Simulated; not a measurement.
# Calculations on Si2H4OF2

**1. Relaxation**

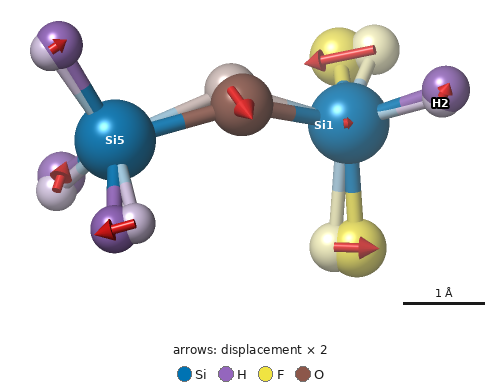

This is a relaxation of Si2H4OF2. The starting structure is drawn faded, the final one solid; red arrows show the displacements, 2 times their true length. The two geometries are superimposed by the best rigid fit.

The picture is a ball-and-stick view, seen from a free direction.

The run was meant to prepare an end point of a later path (reaction) calculation, from a guessed geometry; whether the relaxed structure still is that end point isn't judged here.

Theory: RKS r2SCAN-D4/def2-SVP. (no spin polarisation; force threshold 0.03 eV/Å; at most 50 steps)

What happened in the run?

The atom that moves furthest after the best rigid fit is an F atom (0.47 Å). Largest moves by element: F 0.47 Å, O 0.31 Å, H 0.27 Å, Si 0.06 Å. Near-neighbour distances that change, for instance: H–Si 1.444 → 1.469 Å, F–Si 1.588 → 1.610 Å. Bond angles that change, for instance: H–Si–F 91.5° → 109.5°, H–Si–O 118.5° → 111.5°, Si–O–Si 142.1° → 147.5°. Among other motions, groups turn about O–Si by about 40°, O–Si by about 30°. Over 8 accepted moves (11 points after the start) the energy falls by 0.276 eV. The largest force component goes from 1.4 to 0.028 eV/Å. The line search rejected the trial steps at points 2, 6, 8 of the run, counted from 0. The forces were under the threshold at step 5 (counted from 0), but the run went on from there.

**2. Relaxation**

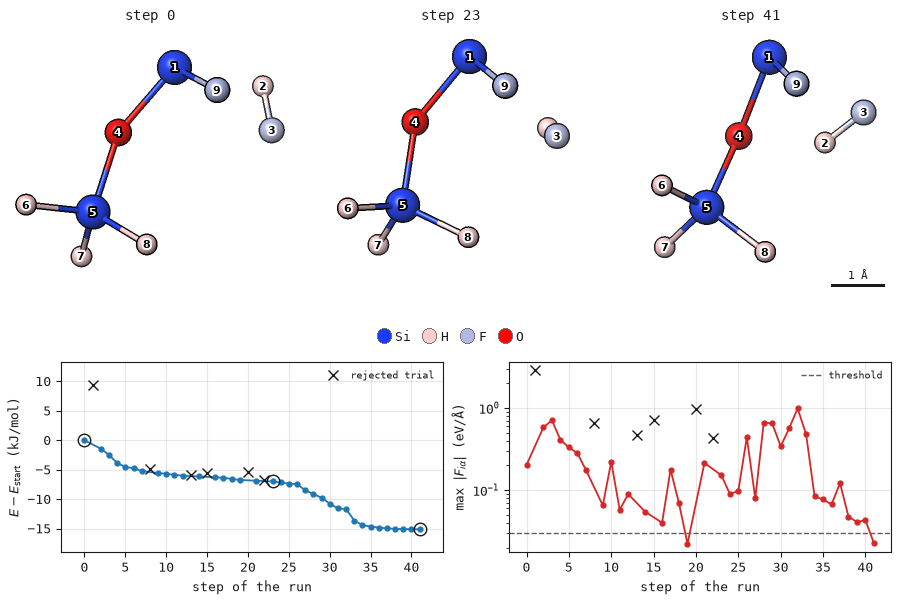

Frames of a relaxation of Si₂H₄OF₂, marked on the history of the run. A ball-and-stick model, seen from a free direction.

The run was meant to prepare an end point of a later path (reaction) calculation, from a guessed geometry; whether the relaxed structure still is that end point isn't judged here.

These are results of RKS r2SCAN-D4/def2-SVP, not measurements.

Input file:
```yaml
crystal:
  periodic: [false, false, false]
  atoms:
    - { symbol: Si, position_ang: [-0.70067, -0.699419, 0.670822] }
    - { symbol: H, position_ang: [1.701448, 0.39615, 1.01597] }
    - { symbol: F, position_ang: [1.650773, 0.694685, 0.140895] }
    - { symbol: O, position_ang: [-1.654649, 0.577418, 0.227638] }
    - { symbol: Si, position_ang: [-2.405875, 1.41383, -1.020463] }
    - { symbol: H, position_ang: [-3.876685, 1.196526, -0.916343] }
    - { symbol: H, position_ang: [-2.106152, 2.862541, -0.8573] }
    - { symbol: H, position_ang: [-1.921582, 0.94157, -2.348069] }
    - { symbol: F, position_ang: [-0.609608, -1.556401, -0.72615] }
basis:
  gaussian: { orbitals: def2-SVP }
hamiltonian:
  xc: r2scan
  dispersion: d4
relax:
  f_tol: 0.03
  max_steps: 50
```

Command:
```bash
dft run input.yaml --threads 4 --pin off --max-ram 5120MiB --backend cpu --events-out ev --progress --plain --runs-dir out
```

**What happens along the run?**

The energy falls by 15.1 kJ/mol in 35 accepted moves (41 points after the start). Largest force component: 0.2 eV/Å at the start, 0.023 eV/Å at the end. The line search rejected the trial steps at points 1, 8, 13, 15, 20, 22 of the run, counted from 0. The forces were under the threshold at step 19 (counted from 0), but the run went on from there. H2 moves most after the best rigid fit: 1.46 Å. Largest moves by element: H 1.46 Å, O 0.62 Å, F 0.61 Å, Si 0.35 Å. Near-neighbour distances that change, for instance: Si1–F3 2.785 → 2.377 Å, Si1–O4 1.654 → 1.714 Å, H2–F3 0.926 → 0.948 Å, O4–Si5 1.680 → 1.690 Å. Bond angles that change, for instance: Si1–O4–Si5 147.3° → 133.0°, O4–Si1–F9 101.9° → 97.6°. Among other motions, groups turn about O4–Si5 by about 70°, Si1–O4 by about 35°. From step 0 to 23: H2 moves most (0.85 Å), energy −7.00 kJ/mol. From step 23 to 41: H2 moves most (0.80 Å), energy −8.13 kJ/mol.

Limits of the set-up: the start holds two separate molecules, 2.7 Å apart at their closest, whose relative position is a soft coordinate.

**3. Path**

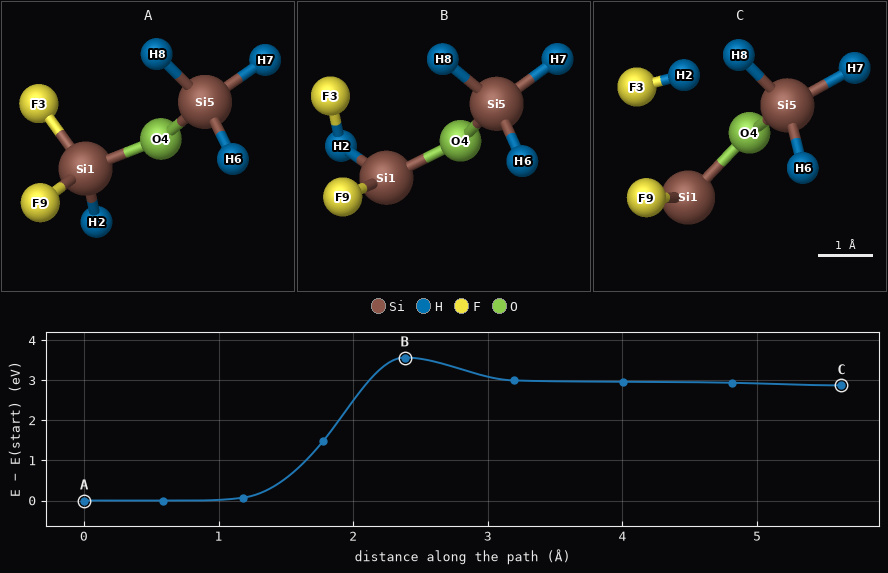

A nudged-elastic-band calculation for Si2H4OF2. Images are numbered from 0 (start) to 8 (end). Frames A to C are images 0, 4, 8. The picture is a ball-and-stick view, seen from a free direction.

Theory: RKS r2SCAN-D4/def2-SVP. Set-up: 7 movable images; climbing image; force threshold 0.05 eV/Å; iteration limit 60; starting path through a guess of the saddle point.

Question: Read off the barrier and say what moves.

Answer: The highest point, image 4, lies 3.57 eV above the start and 0.69 eV above the end; the end is at +2.87 eV relative to the start. Breaking: Si1–F3 (1.61 → 1.95 at the top → 2.38 Å), Si1–H2 (1.47 → 1.65 at the top → 2.33 Å). Forming: H2–F3 (2.52 → 1.18 at the top → 0.95 Å). The band is converged.

Wall time of the runs: r2SCAN-D4/def2-SVP relaxation (2 runs, 9 atoms), 23 to 79 s each; r2SCAN-D4/def2-SVP vibrational analysis, 55 s; r2SCAN-D4/def2-SVP path search (9 atoms), 5.1 min. They ran on 4 threads of Arm Neoverse V1. Each time covers all that its run computed. The hosts were shared with other jobs. The program was a development build.
